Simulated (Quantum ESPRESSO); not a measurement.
# Pt(100), 5 layers against a metal electrode, stepped through the charge of the slab, part 2 of 4

Aim: how the results for Pt(100), 5 layers against a metal electrode change with the charge of the slab.

Quantum ESPRESSO 7.5; plane-wave DFT, PBE, GBRV ultrasoft pseudopotentials.

So far. Step 2 (Relaxing cell and ions of the reference):  The last row is no step: it is a fresh SCF in the final cell with a new plane-wave basis, -1 meV from the row before.

### Step 3. Relaxation with pw.x of the reference

What the set-up leaves free in this member is relaxed.

System of this step: Pt(100), 5 layers. The cell holds 5 atoms: 5 Pt. Cell: a = 2.804 Å, b = 2.804 Å, c = 23.106 Å, α = 90.0°, β = 90.0°, γ = 90.0°. It derives from Pt. Vacuum lies along c.

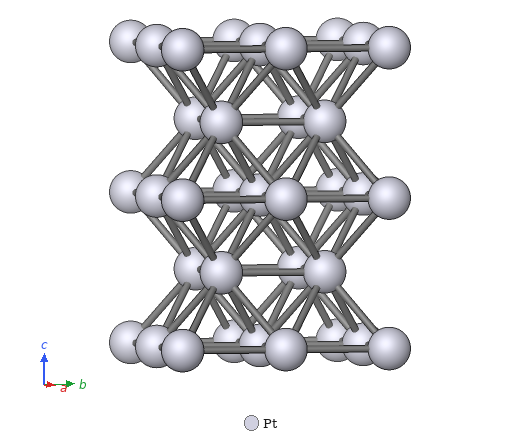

The cell of this step (platinum light grey). 2×2×1 cells are drawn. Some periodic images of atoms are drawn too.

The input, ref.relax.in:

```
&control
  prefix = 'ref.relax'
  outdir = './out'
  pseudo_dir = './pseudo'
  nstep = 40
  forc_conv_thr = 0.001
  calculation = 'relax'
/
&system
  ibrav = 0
  nat = 5
  ntyp = 1
  ecutwfc = 40
  ecutrho = 200
  occupations = 'smearing'
  smearing = 'mv'
  degauss = 0.02
/
&electrons
  conv_thr = 1e-08
  mixing_beta = 0.4
  electron_maxstep = 120
  mixing_mode = 'local-TF'
/
&ions
/
ATOMIC_SPECIES
  Pt  195.0840  pt_pbe_v1.4.uspp.F.UPF
CELL_PARAMETERS angstrom
  2.80418573934859 0.00000000000000 0.00000000000000
  0.00000000000000 2.80418573934859 0.00000000000000
  0.00000000000000 0.00000000000000 23.10637443657143
ATOMIC_POSITIONS crystal
  Pt  0.000000000000 0.000000000000 0.328371278459
  Pt  0.500000000000 0.500000000000 0.414185639229
  Pt  0.000000000000 0.000000000000 0.500000000000 0 0 0
  Pt  0.500000000000 0.500000000000 0.585814360771
  Pt  0.000000000000 0.000000000000 0.671628721541
K_POINTS automatic
  12 12 1 0 0 0
```

On the command line:

```bash
$ OMP_NUM_THREADS=1 mpirun -n 4 pw.x -nk 4 -in ref.relax.in > ref.relax.out
```

The program printed:

```text
[banner, memory and clock lines left out]
Program PWSCF v.7.5 starts

          URL

     Message from routine setup:
     using ibrav=0 with symmetry is DISCOURAGED, use correct ibrav instead

     G-vector sticks info

     bravais-lattice index     =            0
     lattice parameter (alat)  =       5.2991  a.u.
     unit-cell volume          =    1226.1454 (a.u.)^3
     number of atoms/cell      =            5
     number of atomic types    =            1
     number of electrons       =        80.00
     number of Kohn-Sham states=           48
     kinetic-energy cutoff     =      40.0000  Ry
     charge density cutoff     =     200.0000  Ry
     scf convergence threshold =      1.0E-08
     mixing beta               =       0.4000
     number of iterations used =            8  local-TF  mixing
     energy convergence thresh.=      1.0E-04
     force convergence thresh. =      1.0E-03
     Exchange-correlation=  SLA  PW   PBX  PBC
                           (   1   4   3   4   0   0   0)
     nstep                     =           40

     celldm(1)=   5.299143  celldm(2)=   0.000000  celldm(3)=   0.000000
     celldm(4)=   0.000000  celldm(5)=   0.000000  celldm(6)=   0.000000

     crystal axes: (cart. coord. in units of alat)
               a(1) = (   1.000000   0.000000   0.000000 )
               a(2) = (   0.000000   1.000000   0.000000 )
               a(3) = (   0.000000   0.000000   8.239959 )

     reciprocal axes: (cart. coord. in units 2 pi/alat)
               b(1) = (  1.000000  0.000000  0.000000 )
               b(2) = (  0.000000  1.000000  0.000000 )
               b(3) = (  0.000000  0.000000  0.121360 )

     PseudoPot. # 1 for Pt read from file:
     ./pseudo/pt_pbe_v1.4.uspp.F.UPF
     Pseudo is Ultrasoft + core correction, Zval = 16.0
     Generated by new atomic code, or converted to UPF format
     Using radial grid of  985 points,  6 beta functions with:
                l(1) =   0
                l(2) =   0
                l(3) =   1
                l(4) =   1
                l(5) =   2
                l(6) =   2
     Q(r) pseudized with  8 coefficients,  rinner =    1.300   1.300   1.300
                                                       1.300   1.300

     atomic species   valence    mass     pseudopotential
     Pt               16.00   195.08400     Pt( 1.00)

     16 Sym. Ops., with inversion, found

   Cartesian axes

     site n.     atom                  positions (alat units)
         1        Pt     tau(   1) = (   0.0000000   0.0000000   2.7057657  )
         2        Pt     tau(   2) = (   0.5000000   0.5000000   3.4128725  )
         3        Pt     tau(   3) = (   0.0000000   0.0000000   4.1199793  )
         4        Pt     tau(   4) = (   0.5000000   0.5000000   4.8270861  )
         5        Pt     tau(   5) = (   0.0000000   0.0000000   5.5341929  )

     number of k points=    28  Marzari-Vanderbilt smearing, width (Ry)=  0.0200
                       cart. coord. in units 2pi/alat
        k(    1) = (   0.0000000   0.0000000   0.0000000), wk =   0.0138889
        k(    2) = (   0.0000000   0.0833333   0.0000000), wk =   0.0555556
        k(    3) = (   0.0000000   0.1666667   0.0000000), wk =   0.0555556
        k(    4) = (   0.0000000   0.2500000   0.0000000), wk =   0.0555556
        k(    5) = (   0.0000000   0.3333333   0.0000000), wk =   0.0555556
        k(    6) = (   0.0000000   0.4166667   0.0000000), wk =   0.0555556
        k(    7) = (   0.0000000  -0.5000000   0.0000000), wk =   0.0277778
        k(    8) = (   0.0833333   0.0833333   0.0000000), wk =   0.0555556
        k(    9) = (   0.0833333   0.1666667   0.0000000), wk =   0.1111111
        k(   10) = (   0.0833333   0.2500000   0.0000000), wk =   0.1111111
        k(   11) = (   0.0833333   0.3333333   0.0000000), wk =   0.1111111
        k(   12) = (   0.0833333   0.4166667   0.0000000), wk =   0.1111111
        k(   13) = (   0.0833333  -0.5000000   0.0000000), wk =   0.0555556
        k(   14) = (   0.1666667   0.1666667   0.0000000), wk =   0.0555556
        k(   15) = (   0.1666667   0.2500000   0.0000000), wk =   0.1111111
        k(   16) = (   0.1666667   0.3333333   0.0000000), wk =   0.1111111
        k(   17) = (   0.1666667   0.4166667   0.0000000), wk =   0.1111111
        k(   18) = (   0.1666667  -0.5000000   0.0000000), wk =   0.0555556
        k(   19) = (   0.2500000   0.2500000   0.0000000), wk =   0.0555556
        k(   20) = (   0.2500000   0.3333333   0.0000000), wk =   0.1111111
        k(   21) = (   0.2500000   0.4166667   0.0000000), wk =   0.1111111
        k(   22) = (   0.2500000  -0.5000000   0.0000000), wk =   0.0555556
        k(   23) = (   0.3333333   0.3333333   0.0000000), wk =   0.0555556
        k(   24) = (   0.3333333   0.4166667   0.0000000), wk =   0.1111111
        k(   25) = (   0.3333333  -0.5000000   0.0000000), wk =   0.0555556
        k(   26) = (   0.4166667   0.4166667   0.0000000), wk =   0.0555556
        k(   27) = (   0.4166667  -0.5000000   0.0000000), wk =   0.0555556
        k(   28) = (  -0.5000000  -0.5000000   0.0000000), wk =   0.0138889

     Dense  grid:    58425 G-vectors     FFT dimensions: (  24,  24, 200)

     Smooth grid:    41899 G-vectors     FFT dimensions: (  24,  24, 180)

     Initial potential from superposition of free atoms

     starting charge      77.4999, renormalised to      80.0000

     negative rho (up, down):  9.724E-01 0.000E+00
     Starting wfcs are   60 randomized atomic wfcs

     per-process dynamical memory:    66.4 Mb

     Self-consistent Calculation

     iteration #  1     ecut=    40.00 Ry     beta= 0.40
     Davidson diagonalization with overlap
     ethr =  1.00E-02,  avg # of iterations =  5.6

     negative rho (up, down):  9.199E-01 0.000E+00

     total energy              =   -1053.52547682 Ry
     estimated scf accuracy    <      12.77512945 Ry

     iteration #  2     ecut=    40.00 Ry     beta= 0.40
     Davidson diagonalization with overlap
     ethr =  1.00E-02,  avg # of iterations =  1.0

     negative rho (up, down):  8.988E-01 0.000E+00

     total energy              =   -1053.22863145 Ry
     estimated scf accuracy    <       1.96311791 Ry

     iteration #  3     ecut=    40.00 Ry     beta= 0.40
     Davidson diagonalization with overlap
     ethr =  2.45E-03,  avg # of iterations =  2.4

     negative rho (up, down):  9.044E-01 0.000E+00

     total energy              =   -1053.31053065 Ry
     estimated scf accuracy    <       0.19460883 Ry

     iteration #  4     ecut=    40.00 Ry     beta= 0.40
     Davidson diagonalization with overlap
[...]
ATOMIC_POSITIONS (crystal)
Pt               0.0000000000        0.0000000000        0.3299771549
Pt               0.5000000000        0.5000000000        0.4138023733
Pt               0.0000000000        0.0000000000        0.5000000000    0   0   0
Pt               0.5000000000        0.5000000000        0.5861976267
Pt               0.0000000000        0.0000000000        0.6700228451

     XML data file
     NEW-OLD atomic charge density approx. for the potential

     negative rho (up, down):  9.128E-01 0.000E+00

     per-process dynamical memory:    81.7 Mb

     Self-consistent Calculation

     iteration #  1     ecut=    40.00 Ry     beta= 0.40
     Davidson diagonalization with overlap
     ethr =  1.00E-06,  avg # of iterations =  6.0

     negative rho (up, down):  9.129E-01 0.000E+00

     total energy              =   -1053.33987894 Ry
     estimated scf accuracy    <       0.00690249 Ry

     iteration #  2     ecut=    40.00 Ry     beta= 0.40
     Davidson diagonalization with overlap
     ethr =  8.63E-06,  avg # of iterations =  1.0

     negative rho (up, down):  9.128E-01 0.000E+00

     total energy              =   -1053.34005959 Ry
     estimated scf accuracy    <       0.00015099 Ry

     iteration #  3     ecut=    40.00 Ry     beta= 0.40
     Davidson diagonalization with overlap
     ethr =  1.89E-07,  avg # of iterations =  1.0

     negative rho (up, down):  9.127E-01 0.000E+00

     total energy              =   -1053.34005759 Ry
     estimated scf accuracy    <       0.00014870 Ry

     iteration #  4     ecut=    40.00 Ry     beta= 0.40
     Davidson diagonalization with overlap
     ethr =  1.86E-07,  avg # of iterations =  1.0

     negative rho (up, down):  9.127E-01 0.000E+00

     total energy              =   -1053.34005728 Ry
     estimated scf accuracy    <       0.00003179 Ry

     iteration #  5     ecut=    40.00 Ry     beta= 0.40
     Davidson diagonalization with overlap
     ethr =  3.97E-08,  avg # of iterations =  1.0

     negative rho (up, down):  9.126E-01 0.000E+00

     total energy              =   -1053.34005759 Ry
     estimated scf accuracy    <       0.00000286 Ry

     iteration #  6     ecut=    40.00 Ry     beta= 0.40
     Davidson diagonalization with overlap
     ethr =  3.57E-09,  avg # of iterations =  2.0

     negative rho (up, down):  9.127E-01 0.000E+00

     total energy              =   -1053.34005749 Ry
     estimated scf accuracy    <       0.00000120 Ry

     iteration #  7     ecut=    40.00 Ry     beta= 0.40
     Davidson diagonalization with overlap
     ethr =  1.49E-09,  avg # of iterations =  2.0

     negative rho (up, down):  9.128E-01 0.000E+00

     total energy              =   -1053.34005744 Ry
     estimated scf accuracy    <       0.00000079 Ry

     iteration #  8     ecut=    40.00 Ry     beta= 0.40
     Davidson diagonalization with overlap
     ethr =  9.84E-10,  avg # of iterations =  1.9

     negative rho (up, down):  9.128E-01 0.000E+00

     total energy              =   -1053.34005744 Ry
     estimated scf accuracy    <       0.00000009 Ry

     iteration #  9     ecut=    40.00 Ry     beta= 0.40
     Davidson diagonalization with overlap
     ethr =  1.09E-10,  avg # of iterations =  2.0

     negative rho (up, down):  9.129E-01 0.000E+00

     total energy              =   -1053.34005744 Ry
     estimated scf accuracy    <       0.00000003 Ry

     iteration # 10     ecut=    40.00 Ry     beta= 0.40
     Davidson diagonalization with overlap
     ethr =  3.92E-11,  avg # of iterations =  1.0

     negative rho (up, down):  9.129E-01 0.000E+00

     total energy              =   -1053.34005744 Ry
     estimated scf accuracy    <          1.4E-09 Ry

     iteration # 11     ecut=    40.00 Ry     beta= 0.40
     Davidson diagonalization with overlap
     ethr =  1.80E-12,  avg # of iterations =  2.3

     negative rho (up, down):  9.129E-01 0.000E+00

     total energy              =   -1053.34005744 Ry
     estimated scf accuracy    <          2.1E-10 Ry

     iteration # 12     ecut=    40.00 Ry     beta= 0.40
     Davidson diagonalization with overlap
     ethr =  2.57E-13,  avg # of iterations =  2.0

     negative rho (up, down):  9.129E-01 0.000E+00

     End of self-consistent calculation

          k = 0.0000 0.0000 0.0000 (  5247 PWs)   bands (ev):

   -46.9051 -46.7671 -46.6910 -46.6910 -46.6352 -46.6026 -46.6026 -46.5697
   -46.5697 -46.0051 -46.0051 -46.0051 -46.0051 -45.9123 -45.9118  -3.4336
    -2.1915  -0.8077  -0.2847  -0.1316  -0.0180   0.4197   1.2089   2.0268
     2.3520   2.6122   2.6122   3.3512   3.3512   3.4769   3.9324   4.4064
     4.4537   4.4537   4.5381   4.5388   4.9263   5.4261   5.6403   5.6403
     5.9952   6.0926   6.2797   6.2797   6.7914   8.0169  11.0014  11.5912

          k = 0.0000 0.0833 0.0000 (  5271 PWs)   bands (ev):

   -46.9006 -46.7762 -46.6948 -46.6882 -46.6522 -46.6027 -46.6011 -46.5857
   -46.5700 -46.0194 -46.0193 -46.0042 -46.0042 -45.9109 -45.9106  -3.2596
    -2.0388  -0.6752  -0.1614  -0.0170   0.1123   0.5230   1.2772   2.0448
     2.4370   2.5973   2.6523   2.9950   3.3130   3.5647   3.8243   4.2147
     4.2352   4.4039   4.4874   5.0303   5.0604   5.1004   5.2220   5.8387
     5.8514   5.8679   6.0026   6.3203   7.3824   8.7530  11.1346  11.7442

          k = 0.0000 0.1667 0.0000 (  5281 PWs)   bands (ev):

   -46.8891 -46.8053 -46.7025 -46.6921 -46.6802 -46.6273 -46.6086 -46.5973
   -46.5709 -46.0580 -46.0578 -46.0017 -46.0016 -45.9075 -45.9074  -2.7653
    -1.6389  -0.4029   0.0902   0.3164   0.3781   0.9570   1.5834   2.0601
     2.6430   2.6549   2.6910   2.7560   2.9787   3.1890   3.8516   3.8883
     4.1973   4.2871   4.4503   4.7295   4.7338   5.0002   5.0088   5.6312
     5.7285   6.1068   6.2641   6.2804   8.3586  10.0338  11.5297  12.2111

          k = 0.0000 0.2500 0.0000 (  5267 PWs)   bands (ev):

   -46.8778 -46.8499 -46.7366 -46.7230 -46.6687 -46.6685 -46.6221 -46.5920
   -46.5729 -46.1098 -46.1095 -45.9982 -45.9982 -45.9034 -45.9033  -2.0405
    -1.1748  -0.2477   0.3371   0.4321   0.9944   1.6399   2.0441   2.2684
     2.5363   2.6114   2.8471   2.9277   2.9364   2.9881   3.5139   3.5737
     3.7783   3.8948   4.5038   4.7643   4.7881   4.7956   5.2911   5.3912
     5.8007   6.1060   6.1711   7.0356   9.3604  11.3338  12.1140  12.5157

          k = 0.0000 0.3333 0.0000 (  5237 PWs)   bands (ev):

   -46.8963 -46.8820 -46.7707 -46.7600 -46.6809 -46.6557 -46.6411 -46.5866
   -46.5760 -46.1603 -46.1602 -45.9947 -45.9947 -45.8996 -45.8996  -1.2651
    -0.8718  -0.2608   0.4310   0.6158   1.5405   1.9772   2.1236   2.4762
     2.7706   2.7726   2.7798   2.8234   3.0262   3.1277   3.3803   3.5028
     3.9365   4.0021   4.2534   4.5863   5.2590   5.3808   5.4815   5.7074
     5.8109   5.9300   6.1233   7.8134  10.2599  10.7867  11.8777  12.7505

          k = 0.0000 0.4167 0.0000 (  5218 PWs)   bands (ev):

   -46.9305 -46.9011 -46.8123 -46.7553 -46.6828 -46.6609 -46.6450 -46.5826
   -46.5796 -46.1967 -46.1963 -45.9922 -45.9921 -45.8971 -45.8970  -0.7878
    -0.7656  -0.1828   0.3435   0.8787   1.8423   2.0179   2.2007   2.3498
     2.6086   2.6135   2.7342   2.8509   3.2338   3.2683   3.3543   3.4486
     4.0373   4.6275   4.6333   5.2285   5.4969   5.5334   5.9878   6.0059
     6.0541   6.1350   6.5557   8.3277   9.1730  10.4231  10.6426  12.7691

          k = 0.0000-0.5000 0.0000 (  5222 PWs)   bands (ev):

   -46.9429 -46.9109 -46.8280 -46.7481 -46.6831 -46.6709 -46.6407 -46.5813
   -46.5812 -46.2100 -46.2093 -45.9912 -45.9912 -45.8963 -45.8961  -0.7479
    -0.7163  -0.0478   0.2955   0.9982   1.9739   2.0854   2.1038   2.3699
     2.5462   2.5494   2.5507   2.8740   3.1388   3.3380   3.3470   3.7045
     3.9554   4.7351   4.9285   5.3078   5.6790   5.7833   5.8552   6.0352
     6.4234   7.3018   7.5946   7.7629   7.7912  10.1597  10.2369  12.6493

          k = 0.0833 0.0833 0.0000 (  5279 PWs)   bands (ev):

   -46.8961 -46.7815 -46.7060 -46.6815 -46.6610 -46.6162 -46.5945 -46.5904
   -46.5816 -46.0187 -46.0186 -46.0182 -46.0182 -45.9097 -45.9094  -3.086
[key lines of the parts left out:]
the Fermi energy is     5.9795 ev
convergence has been achieved in  12 iterations
```

Wall time 6.4 min (4 MPI ranks of Arm Neoverse V1, shared host); peak memory 0.58 GiB.

Step by step:

```tsv
step	energy less that of the first step (eV)	largest force (eV/Å)
1	0.0000	0.2946
2	-0.0045	0.2344
3	-0.0078	0.1738
4	-0.0104	0.0891
5	-0.0113	0.1068
6	-0.0121	0.1195
7	-0.0130	0.1088
8	-0.0143	0.0566
9	-0.0145	0.0128
```

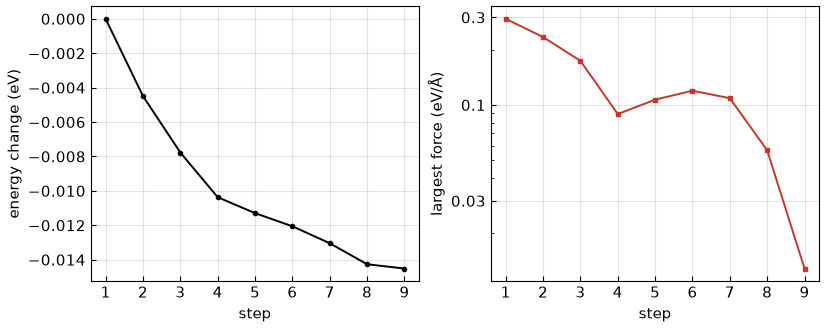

Energy and largest force along the relaxation.

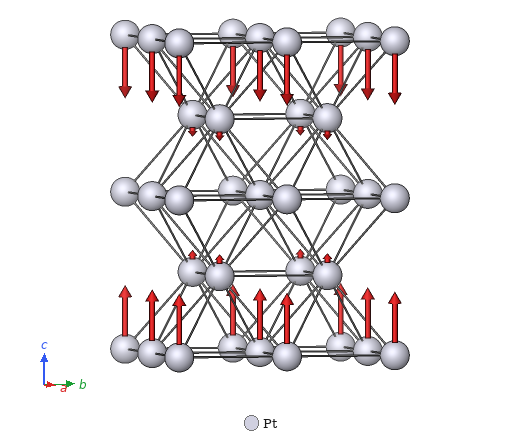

Displacements in the relaxation, exaggerated; the longest in the cell stands for 0.06 Å. 2×2×1 cells are drawn. Some periodic images of atoms are drawn too.

The atoms that moved most (Å):

```tsv
atom	dx	dy	dz	length
Pt1	0.000	0.000	0.057	0.057
Pt5	0.000	0.000	-0.057	0.057
Pt4	0.000	0.000	-0.011	0.011
Pt2	0.000	0.000	0.011	0.011
```

Final coordinates:

```cif
data_structure
_symmetry_space_group_name_H-M 'P 1'
_symmetry_Int_Tables_number 1
_cell_length_a 2.8042
_cell_length_b 2.8042
_cell_length_c 23.1064
_cell_angle_alpha 90.000
_cell_angle_beta 90.000
_cell_angle_gamma 90.000
_cell_volume 181.70
loop_
_atom_site_label
_atom_site_type_symbol
_atom_site_fract_x
_atom_site_fract_y
_atom_site_fract_z
_atom_site_occupancy
Pt1 Pt 0.00000 0.00000 0.33085 1
Pt2 Pt 0.50000 0.50000 0.41465 1
Pt3 Pt 0.00000 0.00000 0.50000 1
Pt4 Pt 0.50000 0.50000 0.58535 1
Pt5 Pt 0.00000 0.00000 0.66915 1
```

The relaxation lowers the energy by 3 meV an atom. On the free atoms the largest force ends at 0.013 eV/Å.

Numbers from this step:

```
free energy  : -14331.4240 eV
Fermi energy : 5.987 eV
```

[end of part 2 of 4]

[Logs are printed without paths, hosts, clocks, repeated set-up lines and the standing remarks that a program may print on its own settings, such as how far it seeks lower states.]

[Hosts, paths, dates, database ids (printed as entryN), source tags and the programs' standing remarks are cut or masked in the printed files.]

[Maps of the electrostatic potential energy from the unnamed code leave out the sawtooth potential of an applied field or a dipole correction, so their vacuum need not be flat; planar profiles and work functions include it.]
